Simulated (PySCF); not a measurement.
AlH₂ClF₂: core-level calculation

The run: core-level calculation of AlH₂ClF₂. Method and program: delta-SCF UKS SCAN, pcX-2 on the ionised atom, pcseg-1 elsewhere, spin-free X2C (PySCF 2.14.0).

Figures and captions count atoms from 1; the log counts them from 0 in places.

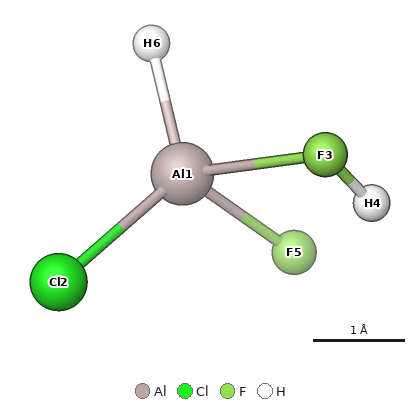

The structure as given in the input (ball-and-stick view, seen at a tilt; atoms are numbered from 1 in the order of the input). Sticks mark near contacts. Bond lengths as drawn: Al–Cl 2.11 Å, Al–F 1.72 to 2.04 Å, Al–H 1.56 Å and F–H 0.95 Å.

## Input
```
{"job": {"kind": "xps", "holes": 3}, "charge": 0, "multiplicity": 1, "parts": [{"atoms": "0-1", "charge": 0, "multiplicity": 1}, {"atoms": "2-3", "charge": 0, "multiplicity": 1}, {"atoms": "4-5", "charge": 0, "multiplicity": 1}]}
Al    -0.216580     0.759887     1.797875
Cl     0.105460     0.655465    -0.284171
F      1.360317    -0.261299     2.602983
H      1.683099     0.564557     2.944539
F      0.648864     2.009437     2.599030
H     -1.492096     0.176927     2.485911
```

The first line tells a small driver script what to run in PySCF; the rest is the geometry in Å.

Run on 1 CPU thread, shared host.

Run as:
```bash
OMP_NUM_THREADS=1 python <driver script> task.json out
```

## Log
```
ground state, core basis on atom 0 (Al), 116 functions
  cycle   1  E = -905.44547099  |g| = 6.63e-01
  cycle   2  E = -905.30327149  |g| = 1.16e+00
  cycle   3  E = -905.52057093  |g| = 1.39e-01
  cycle   4  E = -905.52400145  |g| = 4.96e-02
  cycle   5  E = -905.52440216  |g| = 1.20e-02
  cycle   6  E = -905.52442787  |g| = 3.80e-03
  cycle   7  E = -905.52443161  |g| = 8.55e-04
  cycle   8  E = -905.52443173  |g| = 1.79e-04
  E(ground) = -905.51297534 Eh
hole in Al 2p of atom 0
  cycle   1  E = -902.22086333  |g| = 1.07e+00
  cycle   2  E = -902.09516951  |g| = 1.02e+00
[... 56 cycles left out ...]
  cycle   4  E = -100.54819027  |g| = 5.02e-03
  cycle   5  E = -100.54819278  |g| = 8.00e-04
  cycle   6  E = -100.54819244  |g| = 2.50e-05
  E(ground) = -100.54364761 Eh
hole in F 1s of atom 0
  cycle   1  E = -74.20342298  |g| = 2.56e+00
  cycle   2  E = -74.31355375  |g| = 1.98e+00
  cycle   3  E = -75.02605761  |g| = 2.13e-01
  cycle   4  E = -75.03288954  |g| = 1.33e-02
  cycle   5  E = -75.03291333  |g| = 5.30e-03
  cycle   6  E = -75.03292017  |g| = 7.41e-04
  cycle   7  E = -75.03292038  |g| = 1.57e-04
  E(ion) = -75.03532562 Eh   <S^2> = 0.7564   hole on atom = 1.000   binding energy = 694.117 eV
```

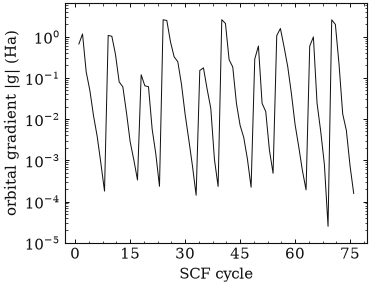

Convergence of the self-consistent field: orbital gradient |g| against the SCF cycle. All cycles printed in the log are drawn one after another.

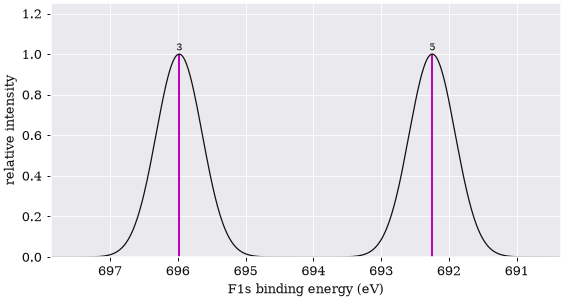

F1s binding energies by ΔSCF of the atoms computed, labelled by atom number, with a Gaussian envelope of 0.8 eV full width. They run from 692.25 eV (atom 5) to 695.98 eV (atom 3).

## Summary

| quantity | value |
| --- | --- |
| outcome | converged |
| wall time | 14 s |
| peak memory | 0.39 GiB |

Hardware: one thread of Arm Neoverse N1. The machine was shared with other jobs.
